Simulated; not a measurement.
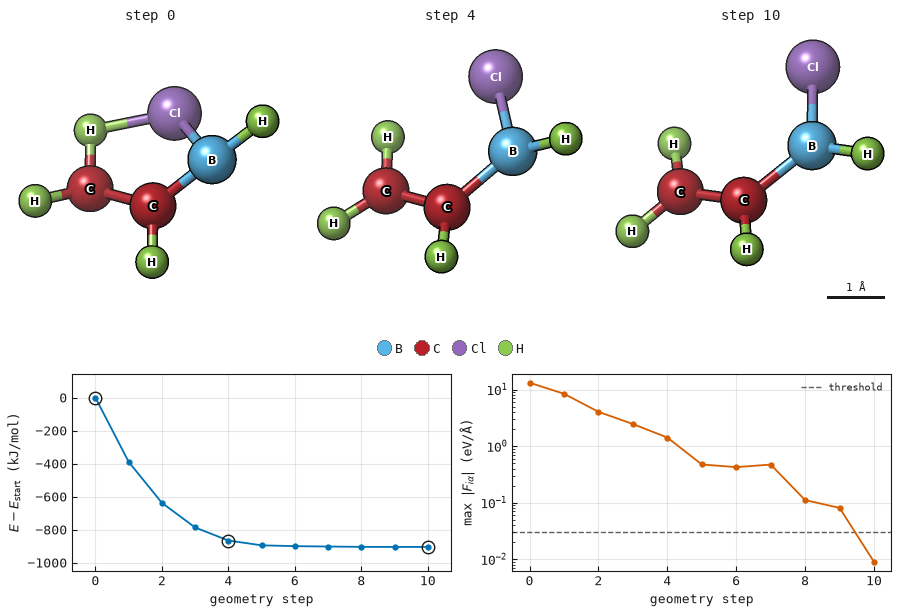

Frames of a relaxation of C2H4BCl, marked on the history of the run. A ball-and-stick model, seen at a tilt.



Level of theory: RKS PBE-D4/def2-SVP.

The input:
```yaml
crystal:
  periodic: [false, false, false]
  atoms:
    - {symbol: B, position_ang: [-0.566552, 1.090022, -1.115843]}
    - {symbol: C, position_ang: [0.137933, 0.023782, -0.595600]}
    - {symbol: C, position_ang: [0.280298, -0.372597, 0.826488]}
    - {symbol: Cl, position_ang: [-1.251056, 0.916512, 0.604897]}
    - {symbol: H, position_ang: [-1.148334, 1.995707, -1.586325]}
    - {symbol: H, position_ang: [0.656997, -0.605726, -1.320850]}
    - {symbol: H, position_ang: [-0.174552, 0.341110, 1.509885]}
    - {symbol: H, position_ang: [1.323822, -0.511967, 1.106496]}
basis:
  gaussian: {orbitals: def2-SVP}
hamiltonian: {xc: pbe, dispersion: d4}
relax: {f_tol: 0.03, max_steps: 250}
```

Run as
```bash
dft run in.yaml --threads 2 --pin off --events-out ev --progress --plain --max-ram 4352MiB
```

What happens along the run?

Answer. The energy falls by 904.1 kJ/mol in 10 geometry steps. Largest force component: 13 eV/Å at the start, 0.0089 eV/Å at the end. Cl4 moves most after the best rigid fit: 1.07 Å. By element the largest moves are Cl 1.07 Å, H 0.58 Å, B 0.44 Å, C 0.30 Å. Among the contacts that change: Cl4–H7 1.520 → 2.818 Å, C3–Cl4 2.014 → 3.245 Å, C2–Cl4 2.041 → 2.890 Å, B1–C2 1.380 → 1.549 Å. Bonds break, among them: Cl4–H7 (1.52 → 2.82 Å). Among the angles between lasting bonds that change: C2–B1–H5 178.4° → 123.0°, C2–B1–Cl4 76.5° → 121.1°, Cl4–B1–H5 105.1° → 116.0°. From step 0 to 4: Cl4 moves most (0.75 Å), energy −865.4 kJ/mol. From step 4 to 10: Cl4 moves most (0.35 Å), energy −38.8 kJ/mol.

| step | E − E(0), kJ/mol | largest force component, eV/Å |
| --- | --- | --- |
| 0 | 0.00 | 13.1918 |
| 1 | -389.09 | 8.4087 |
| 2 | -637.35 | 4.0348 |
| 3 | -786.36 | 2.4527 |
| 4 | -865.36 | 1.4154 |
| 5 | -894.40 | 0.4722 |
| 6 | -899.32 | 0.4237 |
| 7 | -901.62 | 0.4703 |
| 8 | -903.69 | 0.1108 |
| 9 | -904.06 | 0.0806 |
| 10 | -904.15 | 0.0089 |

The run behind this (8 atoms in its input) took 15 s of wall time on 2 threads of Arm Neoverse V2. The host was shared, and the program was a development build.
